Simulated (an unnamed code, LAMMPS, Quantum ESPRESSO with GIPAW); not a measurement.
# Reading the 29Si spectrum of a model silicate glass

The model is a silicate glass of 27 atoms, Si6K6O15, relaxed by DFT. Its 29Si parameters were calculated by GIPAW (PBE, shifts against TMS).

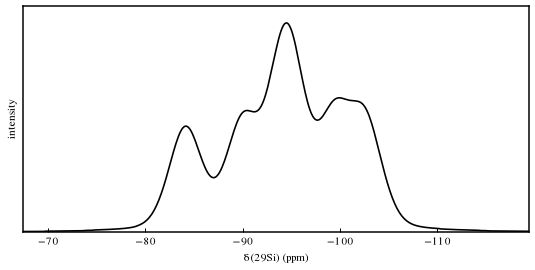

Simulated spectrum: 29Si MAS at 25 kHz, 11.7 T (99.0 MHz), lines broadened by 4 ppm; rigid lattice, with dipolar and J couplings left out. Well-separated maxima, weaker and overlapping ones left out (ppm: height): -84.2: 0.51, -94.5: 1.00, -99.9: 0.64.

```
line  δ_iso (ppm)  span on the shift scale (ppm)
   1        -84.1                          153.4
   2        -90.0                           99.0
   3        -94.1                           98.3
   4        -95.0                           35.3
   5        -99.4                           98.2
   6       -102.7                          117.8
```

Which structural unit stands behind each line?

In the model: Q2: line 1; Q3: lines 2, 3, 5, 6; Q4: line 4. Some classes lie closer than the error of the calculation, or overlap, so these parameters alone don't settle every line.

```
atom  surroundings    further  mean bond (Å)  bridge angle (°)  δ_iso (ppm)
 Si1            Q2  next 2 Si          1.663               130        -84.1
 Si2            Q3  next 3 Si          1.641               138        -90.0
 Si6            Q3  next 3 Si          1.656               143        -94.1
 Si5            Q4  next 4 Si          1.652               137        -95.0
 Si3            Q3  next 3 Si          1.657               154        -99.4
 Si4            Q3  next 3 Si          1.668               155       -102.7
```

The mean 29Si shift doesn't fall clearly at every step from Q2 to Q4 here (-12.4 and +1.5 ppm per bridge), as the usual order would have it; the classes hold few atoms. A cell this small, quenched at 20 K/ps, samples local units but gives no reliable shares of them. The k mesh (2×2×2, shifted) is coarse and was not converged for this cell. The reference line of 29Si has a scatter of 1.4 ppm.

Wall times in the study that this comes from, which may hold more runs than are used here (PBE, K2Si2O5, 27 atoms, k-mesh 2×2×2, cutoff 50 Ry), all on 8 MPI ranks of Arm Neoverse V1, shared host:

| program | run | wall time |
| --- | --- | --- |
| Quantum ESPRESSO | SCF | 2 min |
| Quantum ESPRESSO's gipaw.x | NMR shieldings | 22 min |

Each time is that of one step. Some steps read the files of earlier runs, which need not all be listed here.

[Logs are printed without paths, hosts, clocks, repeated set-up lines and the standing remarks that a program may print on its own settings, such as how far it seeks lower states.]

[Hosts, paths, dates, database ids (printed as entryN), source tags and the programs' standing remarks are cut or masked in the printed files.]

[Where a shifted k mesh is named, it is that of the shielding runs; field gradients and relaxations by the unnamed code can have run on the unshifted mesh.]

[This study's Quantum ESPRESSO runs used a patched development version (8.0dev).]
